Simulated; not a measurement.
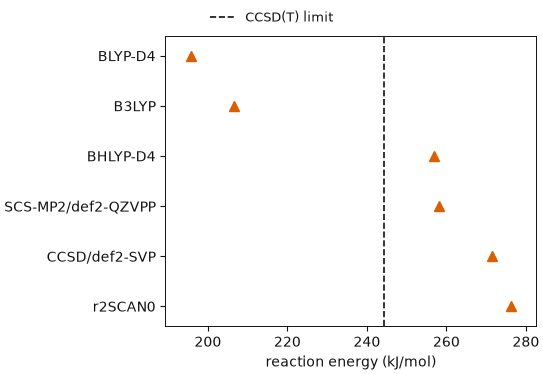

Electronic reaction energy of GeIClF₂ ([F][Ge]([F])([Cl])[I]) → ICl (ClI) + GeF₂ ([F][Ge][F]) [singlet] (SMILES in brackets) at several levels (functionals in def2-TZVPP unless a basis is named), isolated molecules at PBE0-D4 triple-zeta geometries, minima by their frequencies, no zero-point or thermal terms. The line is frozen-core CCSD(T) at the basis limit (MP2 extrapolated from triple and quadruple zeta, plus CCSD(T) less MP2 in a smaller set). No dispersion term is added to B3LYP and r2SCAN0. The distance of SCS-MP2/def2-QZVPP and CCSD/def2-SVP to the limit includes basis error. Core potentials past Kr. The limit lies 23.5 kJ/mol from CCSD(T)/def2-TZVPP, so the line itself is uncertain by a part of that.

**Which level comes closest to the line (CCSD(T) limit), and which misses most?**

Closest BHLYP-D4 (256.9 kJ/mol), against 244.3 kJ/mol; farthest BLYP-D4 (195.7 kJ/mol).

**What do zero-point energy and temperature add?**

Zero-point change −6.4 kJ/mol; at 298.15 K and 1 bar the CCSD(T) limit plus thermal terms gives an enthalpy of reaction of 238.9 and a free energy of 194.1 kJ/mol (harmonic PBE0-D4 modes, ideal gas).

Caveats: no scalar relativity up to krypton; outer-core shells are correlated without core-valence functions, which makes the correlated values less sure; spin-orbit coupling is left out, and with I it can shift these values.
